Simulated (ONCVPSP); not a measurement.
**Pseudopotential generation, with input and output: Sr**

System: strontium (Sr, Z = 38), core [Ar] 3d10 4s2, reference valence 4p6 5s2, valence charge 8.
Method: ONCV potential, PBE, scalar-relativistic, made with ONCVPSP 4.0.1.

## The input
```
# ATOM AND REFERENCE CONFIGURATION
# atsym  z   nc   nv     iexc    psfile
  Sr 38.00    7    2        4      upf
#
#   n    l    f
    1    0    2.00
    2    0    2.00
    2    1    6.00
    3    0    2.00
    3    1    6.00
    3    2   10.00
    4    0    2.00
    4    1    6.00
    5    0    2.00
#
# PSEUDOPOTENTIAL AND OPTIMIZATION
# lmax
    2
#
#   l,   rc,      ep,       ncon, nbas, qcut
    0    2.75    0.00    4    8    2.10
    1    1.70    0.00    4    9    5.50
    2    2.15    0.18    5    8    5.20
#
# LOCAL POTENTIAL
# lloc, lpopt,  rc(5),   dvloc0
    4    1    1.25   -1.00
#
# VANDERBILT-KLEINMAN-BYLANDER PROJECTORs
# l, nproj, debl
    0    3    1.80
    1    3    2.00
    2    2    2.80
#
# MODEL CORE CHARGE
# icmod, fcfact, rcfact
    0    0.00    0.00
#
# LOG DERIVATIVE ANALYSIS
# epsh1, epsh2, depsh
   -2.00    5.00    0.02
#
# OUTPUT GRID
# rlmax, drl
    6.00    0.01
#
# TEST CONFIGURATIONS
# ncnf
    4
# nvcnf
#   n    l    f
    2
    4    1    6.00
    5    0    1.00
#
    2
    4    1    6.00
    5    0    0.00
#
    2
    4    1    6.00
    5    0    1.50
#
    3
    4    1    6.00
    5    0    0.00
    5    1    2.00
#
```

Launched with:
```bash
oncvpsp.x < Sr.dat > Sr.out
```

## Log (extracts)
```
ONCVPSP  (Optimized Norm-Conservinng Vanderbilt PSeudopotential)
scalar-relativistic version 4.0.1

#   n    l    f        energy (Ha)
    1    0    2.00    -5.8568928E+02
    2    0    2.00    -7.9306058E+01
    2    1    6.00    -7.0466507E+01
    3    0    2.00    -1.2266173E+01
    3    1    6.00    -9.4134686E+00
    3    2   10.00    -4.7044724E+00
    4    0    2.00    -1.5030625E+00
    4    1    6.00    -8.3869822E-01
    5    0    2.00    -1.2958662E-01

Reference configufation results
  iterations    20
  all-electron total energy (Ha)   -3.17949285D+03

Begin loop to  construct optimized pseudo wave functions
and semi-local pseudopoentials for all angular momenta

   Wellstate for l =  0  n =  7
     eigenvalue =   1.6704
     asymptotic potential =   2.1704
     half-point radius =  5.1593

   Wellstate for l =  0  n =  8
     eigenvalue =   3.4704
     asymptotic potential =   3.9704
     half-point radius =  4.7457

Calculating optimized projector #   1

 for l=   0

    Fraction of norm inside rc  0.129001
    Optimizing pswf for qcut=   2.10 a_B^-1,  ecut=   2.20 Ha

optimize: ERROR ps0norm > uunorm, code will stop
```

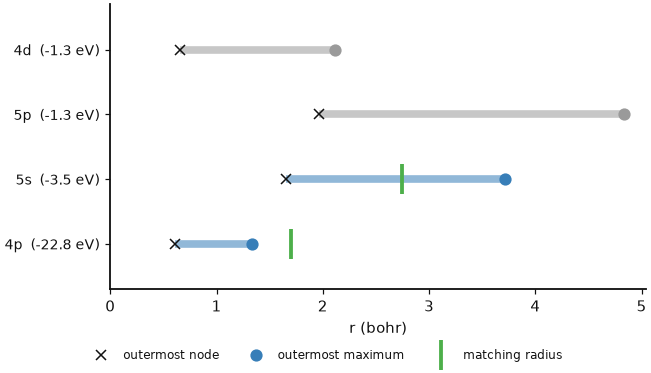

Fig. 1: Outer shells of the all-electron reference atom: each bar runs from the outermost node (or the nucleus) to the outermost maximum of u(r); the tick is the radius chosen for the pseudo-wave. Shells without a tick have no pseudo-wave of their own. Levels, nodes and maxima are from ld1.x, scalar-relativistic.

- Radii against the shells: 4p: 1.70 bohr, outside the maximum; 5s: 2.75 bohr, between node and maximum.

## Outcome

```tsv
quantity	value
outcome	ended with an error
hardware	1 CPU thread, shared host
```

## What went wrong

The generator stopped with the message “optimize: ERROR ps0norm > uunorm, code will stop”. In words: the continuity conditions at rc already need more norm inside rc than the all-electron wave has, so norm conservation cannot be met. It was at work on the s channel when it stopped.

The ONCVPSP run behind this lasted 0.4 s of wall time on one thread (processor not recorded).
